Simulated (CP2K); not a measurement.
# A workflow on BSiNH4O (SMILES NB1O[SiH2]1), part 2 of 3

CP2K 2026.2. The steps go on from the part before.

### 3 A structure relaxation at PM3 (run 2)

File mol.inp:

```
&global
 project_name mol
 run_type GEO_OPT
 print_level LOW
&end global

&force_eval
 method QS
 &dft
  &qs
   method PM3
   eps_default 1.0E-10
   &se
    &coulomb
     cutoff [angstrom] 50
     rc_range [angstrom] 0
    &end coulomb
    &exchange
     cutoff [angstrom] 50
     rc_range [angstrom] 0
    &end exchange
   &end se
  &end qs
  # isolated system
  &poisson
   periodic NONE
   poisson_solver ANALYTIC
  &end poisson
  &scf
   scf_guess ATOMIC
   eps_scf 1.0E-07
   max_scf 100
   added_mos 2
   &diagonalization
    algorithm STANDARD
   &end diagonalization
   &mixing
    method DIRECT_P_MIXING
    alpha 0.4
   &end mixing
  &end scf
  # extra output
  &print
   &moments
    periodic F
    reference COM
    max_moment 1
   &end moments
   &mulliken OFF
   &end mulliken
   &hirshfeld OFF
   &end hirshfeld
  &end print
 &end dft
 # structure
 &subsys
  &cell
   abc 15.2 16.7 14
   periodic NONE
  &end cell
  &coord
   N      6.920028    10.045470     6.473648
   B      7.386458     8.807490     6.870088
   O      7.991158     8.376160     8.015418
   Si     7.851568     6.993260     6.956398
   H      5.989332    10.386098     6.632556
   H      7.507717    10.700540     5.984582
   H      9.210668     6.508900     6.726688
   H      7.056728     5.999460     7.673738
  &end coord
 &end subsys
&end force_eval

&motion
 &geo_opt
  optimizer LBFGS
  max_iter 100
  max_force 4.5E-04
  rms_force 3.0E-04
 &end geo_opt
 &print
  &trajectory
   &each
    geo_opt 1
   &end each
  &end trajectory
  &forces ON
   &each
    geo_opt 1
   &end each
  &end forces
  &restart OFF
  &end restart
  &restart_history OFF
  &end restart_history
 &end print
&end motion
```

Command:

```sh
OMP_NUM_THREADS=1 cp2k.psmp -i mol.inp > mol.out 2>&1
```

Output:

```text
CP2K| version string:                                       CP2K version 2026.2
 CP2K| Input file name                                                   mol.inp

 GLOBAL| Basis set file name                                           BASIS_SET
 GLOBAL| Potential file name                                           POTENTIAL
 GLOBAL| Coordinate file name                                      __STD_INPUT__
 GLOBAL| Method name                                                        CP2K
 GLOBAL| Project name                                                        mol
 GLOBAL| Run type                                                        GEO_OPT
 GLOBAL| FFT library                                                       FFTW3
 GLOBAL| Diagonalization library                                       ScaLAPACK
 GLOBAL| Global print level                                                  LOW
 GLOBAL| Total number of message passing processes                             1
 GLOBAL| Number of threads for this process                                    1
 GLOBAL| CPU model name                                                  UNKNOWN

 GENERATE|  Preliminary Number of Bonds generated:                             0
 GENERATE|  Achieved consistency in connectivity generation.

                                   2008 - 2015

 SEMIEMPIRICAL|                             Coulomb Integral cutoff/taper values
 SEMIEMPIRICAL| Cutoff [a.u.]                                             94.486
 SEMIEMPIRICAL| Taper  [a.u.]                                             94.486
 SEMIEMPIRICAL| Range  [a.u.]                                              0.000

 SEMIEMPIRICAL|                            Exchange Integral cutoff/taper values
 SEMIEMPIRICAL| Cutoff [a.u.]                                             94.486
 SEMIEMPIRICAL| Taper  [a.u.]                                             94.486
 SEMIEMPIRICAL| Range  [a.u.]                                              0.000

 TOTAL NUMBERS AND MAXIMUM NUMBERS

  Total number of            - Atomic kinds:                                   5
                             - Atoms:                                          8
                             - Shell sets:                                    12
                             - Shells:                                        12
                             - Primitive Cartesian functions:                 72
                             - Cartesian basis functions:                     20
                             - Spherical basis functions:                     20

  Maximum angular momentum of the orbital basis functions:                     1

 SCF PARAMETERS         Density guess:                                    ATOMIC
                        --------------------------------------------------------
                        max_scf:                                             100
                        max_scf_history:                                       0
                        max_diis:                                              4
                        --------------------------------------------------------
                        eps_scf:                                        1.00E-07
                        eps_scf_history:                                0.00E+00
                        eps_diis:                                       1.00E-01
                        eps_eigval:                                     1.00E-05
                        --------------------------------------------------------
                        level_shift [a.u.]:                             0.000000
                        added MOs                                         2    0
                        --------------------------------------------------------
                        Mixing method:                           DIRECT_P_MIXING
                        --------------------------------------------------------
                        No outer SCF

 *******************************************************************************
 ***                     STARTING GEOMETRY OPTIMIZATION                      ***
 ***                                 L-BFGS                                  ***
 *******************************************************************************

 L-BFGS| RUNNING THE L-BFGS-B CODE
 L-BFGS| Machine precision = 2.220D-16

 L-BFGS| N =           24    M =            5
 L-BFGS| This problem is unconstrained.

 L-BFGS| At X0         0 variables are exactly at the bounds

 --------------------------
 OPTIMIZATION STEP:      1
 --------------------------

 Extrapolation method: initial_guess

 Number of electrons:                                                         22
 Number of occupied orbitals:                                                 11
 Number of molecular orbitals:                                                13

 Number of orbital functions:                                                 20
 Number of independent orbital functions:                                     20

 SCF WAVEFUNCTION OPTIMIZATION

[... 27 lines left out ...]
  *** SCF run converged in    24 steps ***
[... 72 lines left out ...]
  Heat of formation [kcal/mol]:                               199.04465100326220
[... 61 lines left out ...]
 SE_DIPOLE| Moment [a.u.]           0.21213125      -0.16322716       0.39950889
[... 28 lines left out ...]
 OPT| Convergence limit for RMS gradient                            0.0003000000
[... 70 lines left out ...]
 OPT| Total energy [hartree]                                      -23.8333998686
[... 63 lines left out ...]
  *** SCF run converged in    23 steps ***
[... 33 lines left out ...]
 OPT| Convergence limit for RMS step size                           0.0015000000
[... 65 lines left out ...]
 SE_DIPOLE| Dipole type                                             non-periodic
[... 26 lines left out ...]
 OPT| Maximum gradient is converged                                           NO
[... 56 lines left out ...]
 SE_DIPOLE| Derivative [a.u.]       0.00000000       0.00000000       0.00000000
[... 46 lines left out ...]
  Step     Update method      Time    Convergence         Total energy    Change
[... 52 lines left out ...]
 OPT| Maximum step size is converged                                          NO
[... 72 lines left out ...]
  Heat of formation [kcal/mol]:                               -64.80358009783923
[... 58 lines left out ...]
 SE_DIPOLE| Moment [a.u.]          -0.11858201       0.22172191      -0.16907657
[... 28 lines left out ...]
 OPT| Convergence limit for RMS gradient                            0.0003000000
[... 68 lines left out ...]
 OPT| Total energy [hartree]                                      -23.8544475307
[... 59 lines left out ...]
  *** SCF run converged in    19 steps ***
[... 33 lines left out ...]
 OPT| Convergence limit for RMS step size                           0.0015000000
[... 65 lines left out ...]
 SE_DIPOLE| Dipole type                                             non-periodic
[... 26 lines left out ...]
 OPT| Maximum gradient is converged                                           NO
[... 59 lines left out ...]
 SE_DIPOLE| Derivative [a.u.]       0.00000000       0.00000000       0.00000000
[... 46 lines left out ...]
  Step     Update method      Time    Convergence         Total energy    Change
[... 58 lines left out ...]
 OPT| Maximum step size is converged                                          NO
[... 62 lines left out ...]
  Heat of formation [kcal/mol]:                               -67.23425485502776
[... 27 lines left out ...]
 OPT| Convergence limit for maximum gradient                        0.0004500000
[... 58 lines left out ...]
 SE_DIPOLE| Moment [Debye]         -0.37032200       0.79235529      -0.46604972
[... 28 lines left out ...]
 OPT| RMS gradient is converged                                               NO
[... 71 lines left out ...]
 OPT| Convergence limit for maximum step size                       0.0030000000
[... 60 lines left out ...]
  Total energy [eV]:                                         -649.17168293776695
[... 27 lines left out ...]
 OPT| RMS step size is converged                                              NO
[... 60 lines left out ...]
 SE_DIPOLE| Moment [a.u.]          -0.14973146       0.32226594      -0.18802444
[... 28 lines left out ...]
 OPT| Convergence limit for RMS gradient                            0.0003000000
[... 62 lines left out ...]
 OPT| Total energy [hartree]                                      -23.8566300936
[... 55 lines left out ...]
  *** SCF run converged in    15 steps ***
[... 33 lines left out ...]
 OPT| Convergence limit for RMS step size                           0.0015000000
[... 71 lines left out ...]
 SE_DIPOLE| Dipole type                                             non-periodic
[... 26 lines left out ...]
 OPT| Maximum gradient is converged                                          YES
[... 62 lines left out ...]
 SE_DIPOLE| Derivative [a.u.]       0.00000000       0.00000000       0.00000000
[... 46 lines left out ...]
  Step     Update method      Time    Convergence         Total energy    Change
[... 54 lines left out ...]
 OPT| Maximum step size is converged                                          NO
[... 59 lines left out ...]
  Heat of formation [kcal/mol]:                               -67.33520060062851
[... 1 line left out ...]
 SE_DIPOLE| Dipole type                                             non-periodic
 SE_DIPOLE| Moment [a.u.]          -0.14807199       0.31849358      -0.18279197
 SE_DIPOLE| Moment [Debye]         -0.37636141       0.80952985      -0.46461080
 SE_DIPOLE| Derivative [a.u.]       0.00000000       0.00000000       0.00000000

 ENERGY| Total FORCE_EVAL ( QS ) energy [hartree]            -23.856643293285018

 L-BFGS| At iterate   23    f= -2.38566D+01    |proj g|=  1.86690D-04

 OPT| **************************************************************************
 OPT| Step number                                                             23
 OPT| Optimization method                                                  LBFGS
 OPT| Total energy [hartree]                                      -23.8566432933
 OPT| Effective energy change [hartree]                            -0.0000014410
 OPT| Decrease in energy                                                     YES
 OPT| Used time [s]                                                        0.018
 OPT|
 OPT| Maximum step size                                             0.0017365014
 OPT| Convergence limit for maximum step size                       0.0030000000
 OPT| Maximum step size is converged                                         YES
 OPT|
 OPT| RMS step size                                                 0.0007183857
 OPT| Convergence limit for RMS step size                           0.0015000000
 OPT| RMS step size is converged                                             YES
 OPT|
 OPT| Maximum gradient                                              0.0001866898
 OPT| Convergence limit for maximum gradient                        0.0004500000
 OPT| Maximum gradient is converged                                          YES
 OPT|
 OPT| RMS gradient                                                  0.0000986577
 OPT| Convergence limit for RMS gradient                            0.0003000000
 OPT| RMS gradient is converged                                              YES
 OPT| **************************************************************************
 OPT| Estimated peak process memory after this step [MiB]                    139

 *******************************************************************************
 ***                    GEOMETRY OPTIMIZATION COMPLETED                      ***
 *******************************************************************************

 write_final_structure: Optimization converged, writing XYZ file gladly:
  mol-FINAL-1_23.xyz

 write_final_structure: Optimization converged, writing CIF file gladly:
  mol-FINAL-1_23.cif

 write_final_structure: Done!

                    Reevaluating energy at the minimum

 Extrapolation method: ASPC

 Number of electrons:                                                         22
 Number of occupied orbitals:                                                 11
 Number of molecular orbitals:                                                13

 Number of orbital functions:                                                 20
 Number of independent orbital functions:                                     20

 SCF WAVEFUNCTION OPTIMIZATION

  Step     Update method      Time    Convergence         Total energy    Change
  ------------------------------------------------------------------------------
     1 P_Mix/Diag. 0.40E+00    0.0     0.00096184       -23.8566336447 -2.39E+01
     2 P_Mix/Diag. 0.40E+00    0.0     0.00067756       -23.8566364385 -2.79E-06
     3 DIIS/Diag.  0.98E-04    0.0     0.00082481       -23.8566385554 -2.12E-06
     4 DIIS/Diag.  0.46E-04    0.0     0.00008851       -23.8566432664 -4.71E-06
     5 DIIS/Diag.  0.75E-04    0.0     0.00005850       -23.8566432220  4.43E-08
     6 DIIS/Diag.  0.56E-04    0.0     0.00018181       -23.8566432530 -3.10E-08
     7 DIIS/Diag.  0.46E-06    0.0     0.00000166       -23.8566432933 -4.03E-08
     8 DIIS/Diag.  0.26E-06    0.0     0.00000060       -23.8566432933 -5.84E-12
     9 DIIS/Diag.  0.23E-06    0.0     0.00000089       -23.8566432933 -1.03E-12
    10 DIIS/Diag.  0.16E-06    0.0     0.00000026       -23.8566432933 -9.17E-13
    11 DIIS/Diag.  0.14E-06    0.0     0.00000024       -23.8566432933 -1.60E-13
    12 DIIS/Diag.  0.15E-06    0.0     0.00000029       -23.8566432933  1.28E-13
    13 DIIS/Diag.  0.13E-06    0.0     0.00000023       -23.8566432933 -2.13E-13
    14 DIIS/Diag.  0.11E-06    0.0     0.00000011       -23.8566432933 -1.46E-13
    15 DIIS/Diag.  0.10E-06    0.0     0.00000008       -23.8566432933 -2.13E-14

  *** SCF run converged in    15 steps ***

  Core-core repulsion energy [eV]:                           1114.85645723395533
  Core Hamiltonian energy [eV]:                             -1024.95558863198585
  Two-electron integral energy [eV]:                        -1478.14629356898922
  Electronic energy [eV]:                                   -1764.02873541648046

  Total energy [eV]:                                         -649.17227818252513

  Atomic reference energy [eV]:                               646.25234775603587
  Heat of formation [kcal/mol]:                               -67.33520060082694

 SE_DIPOLE| Dipole type                                             non-periodic
 SE_DIPOLE| Moment [a.u.]          -0.14807219       0.31849367      -0.18279208
 SE_DIPOLE| Moment [Debye]         -0.37636192       0.80953007      -0.46461109
 SE_DIPOLE| Derivative [a.u.]       0.00000000       0.00000000       0.00000000

 ENERGY| Total FORCE_EVAL ( QS ) energy [hartree]            -23.856643293285281

 MEMORY| Estimated peak process memory [MiB]                                 139

 -------------------------------------------------------------------------------
 -                                                                             -
 -                                T I M I N G                                  -
 -                                                                             -
 -------------------------------------------------------------------------------
 SUBROUTINE                       CALLS  ASD         SELF TIME        TOTAL TIME
                                MAXIMUM       AVERAGE  MAXIMUM  AVERAGE  MAXIMUM
 CP2K                                 1  1.0    0.002    0.002    0.632    0.632
 cp_geo_opt                           1  2.0    0.000    0.000    0.627    0.627
 geoopt_lbfgs                         1  3.0    0.001    0.001    0.627    0.627
 cp_eval_at                          27  5.0    0.003    0.003    0.618    0.618
 cp_opt_gopt_step                    23  4.0    0.003    0.003    0.609    0.609
 qs_forces                           26  6.0    0.002    0.002    0.600    0.600
 qs_energies                         27  6.9    0.001    0.001    0.587    0.587
 scf_env_do_scf                      27  7.9    0.001    0.001    0.547    0.547
 scf_env_do_scf_inner_loop          571  8.9    0.016    0.016    0.546    0.546
 qs_scf_new_mos                     571  9.9    0.003    0.003    0.384    0.384
 calculate_dm_sparse                597 10.9    0.002    0.002    0.251    0.251
 cp_dbcsr_plus_fm_fm_t              597 11.9    0.004    0.004    0.249    0.249
 dbcsr_multiply_generic             597 12.9    0.011    0.011    0.186    0.186
 rebuild_ks_matrix                  597 10.8    0.001    0.001    0.121    0.121
 build_se_fock_matrix               597 11.8    0.003    0.003    0.120    0.120
 -------------------------------------------------------------------------------

 -------------------------------------------------------------------------------
```

Run time: 0.83 s. Hardware: 1 thread of Arm Neoverse V2, shared host.

Step by step:

| step | energy from the first frame kept (eV) | largest force (eV/Å) |
| --- | --- | --- |
| 1 | 0.0000 | 0.7996 |
| 2 | -0.0224 | 0.7910 |
| 3 | -0.1739 | 1.5130 |
| 4 | -0.2655 | 1.8718 |
| 5 | -0.3882 | 2.1194 |
| 6 | -0.5465 | 1.2505 |
| 7 | -0.5832 | 0.4888 |
| 8 | -0.5952 | 0.4168 |
| 9 | -0.6232 | 0.4179 |
| 10 | -0.6367 | 0.6658 |
| 11 | -0.6455 | 0.1974 |
| 12 | -0.6478 | 0.1335 |
| 13 | -0.6505 | 0.1415 |
| 14 | -0.6531 | 0.1804 |
| 15 | -0.6535 | 0.2164 |
| 16 | -0.6543 | 0.0327 |
| 17 | -0.6544 | 0.0287 |
| 18 | -0.6546 | 0.0248 |
| 19 | -0.6547 | 0.0570 |
| 20 | -0.6548 | 0.0250 |
| 21 | -0.6549 | 0.0217 |
| 22 | -0.6549 | 0.0344 |
| 23 | -0.6549 | 0.0136 |
| 24 | -0.6549 | 0.0136 |

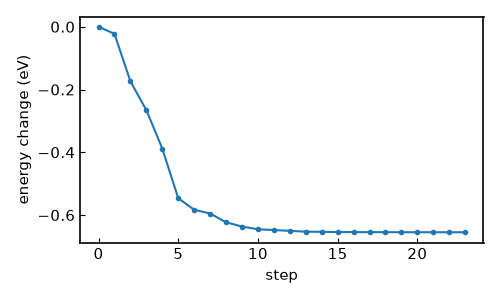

Energy along the run.

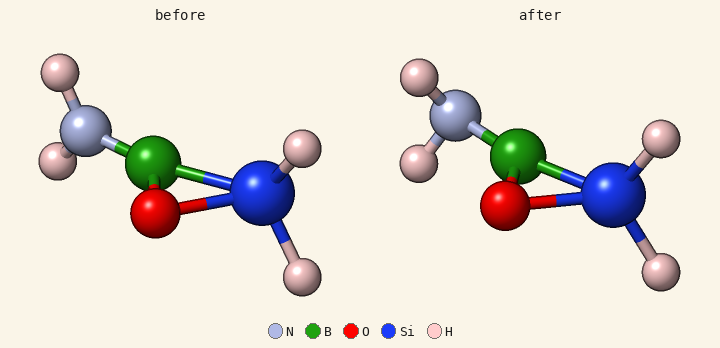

Before and after, at one scale.

After the run. Bond lengths: N1–B2 1.475 Å, B2–O3 1.368 Å, B2–Si4 1.815 Å, O3–Si4 1.701 Å, N1–H5 0.998 Å, N1–H6 0.998 Å, Si4–H7 1.483 Å, Si4–H8 1.483 Å. Some angles: N1–B2–O3 130.4°, N1–B2–Si4 166.8°, O3–B2–Si4 62.8°, B2–O3–Si4 71.6°, B2–Si4–O3 45.7°, B2–N1–H5 105.5°, B2–N1–H6 105.5°, B2–Si4–H7 121.2°, B2–Si4–H8 121.5°, O3–Si4–H7 117.3°.

(Part 2 of 3 ends here.)
